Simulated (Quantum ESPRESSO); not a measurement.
# Band structure of AlN

A single layer of AlN with a hexagonal cell, flat, with a = 3.127 Å in the plane. These bands were taken from a PBE calculation by Quantum ESPRESSO (a plane-wave cutoff of 980 eV). Dots are the computed points. Zero is the top of the valence band.

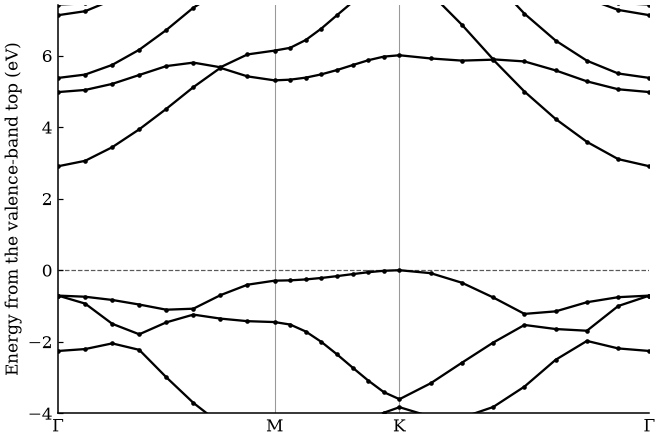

On the lines shown, the highest filled state is at K, the lowest empty one at Γ. That makes an indirect gap of 2.91 eV. Vertical transitions start at 3.62 eV, at Γ. PBE as a rule gives too small a gap, so the measured one is probably larger.

| point | highest filled (eV) | lowest empty (eV) | difference (eV) |
| --- | --- | --- | --- |
| Γ | −0.71 | 2.91 | 3.62 |
| M | −0.29 | 5.31 | 5.60 |
| K | 0.00 | 6.01 | 6.01 |

Measured cost of this study's runs, whether or not they are used above (Quantum ESPRESSO's pw.x, PBE, AlN, 2 atoms, cutoff 72 Ry), all on 4 MPI ranks of Arm Neoverse V1, shared host:

| run | k-mesh | wall time |
| --- | --- | --- |
| SCF | 12×12×1 | 7.7 s |
| bands at fixed density | – | 4.3 s |

Each time is that of one step. Some steps read the files of earlier runs, which need not all be listed here.

[This study's Quantum ESPRESSO runs used version 7.5.]
